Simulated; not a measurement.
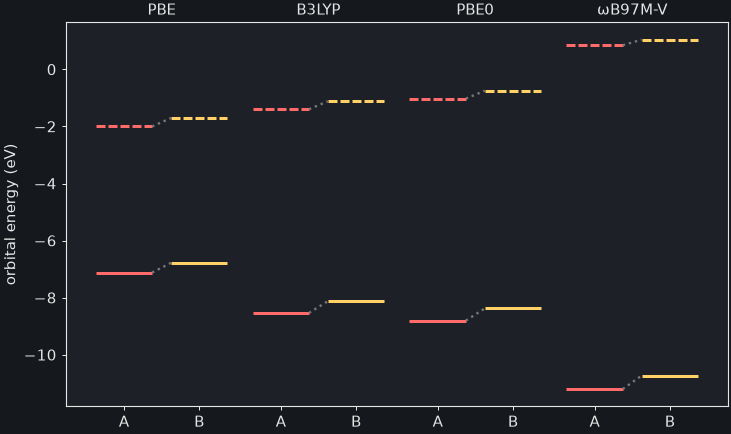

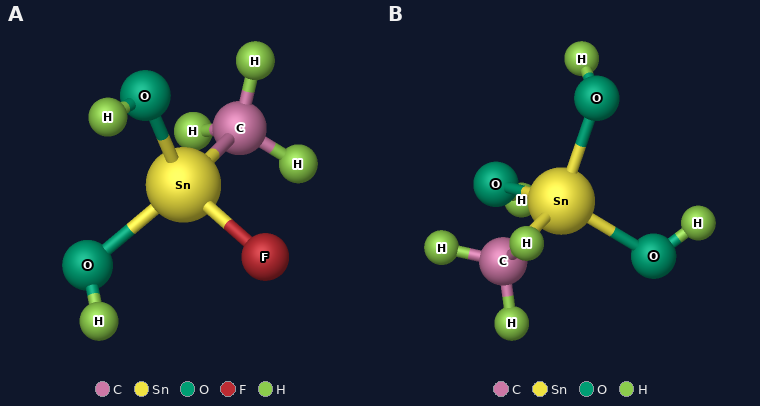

One change: A, CH₅FO₂Sn (SMILES [CH3][Sn]([OH])([OH])[F]), becomes B, CH₆O₃Sn (SMILES [CH3][Sn]([OH])([OH])[OH]). F on Sn is replaced by OH. HOMO (solid) and LUMO (dashed) computed in def2-TZVPP at PBE0-D4/def2-TZVP geometries, both minima by their frequencies, gas phase. Empty levels above zero depend strongly on the basis.

What does the change do to HOMO and LUMO?

Answer. PBE: the HOMO rises by 0.34 eV, the LUMO rises by 0.30 eV, and the separation goes from 5.12 to 5.07 eV. B3LYP: the HOMO rises by 0.41 eV, the LUMO rises by 0.28 eV, and the separation goes from 7.14 to 7.00 eV. PBE0: the HOMO rises by 0.42 eV, the LUMO rises by 0.28 eV, and the separation goes from 7.78 to 7.63 eV. ωB97M-V: the HOMO rises by 0.47 eV, the LUMO rises by 0.19 eV, and the separation goes from 12.05 to 11.77 eV.

Do the functionals agree on the effect?

Answer. They agree on the direction for both levels; the HOMO shift lies between 0.34 and 0.47 eV and the LUMO shift between 0.19 and 0.30 eV, while the separations themselves differ by up to 6.9 eV between functionals.

Caveats: core potentials past krypton; spin-orbit coupling is left out, and with Sn it can shift these values.
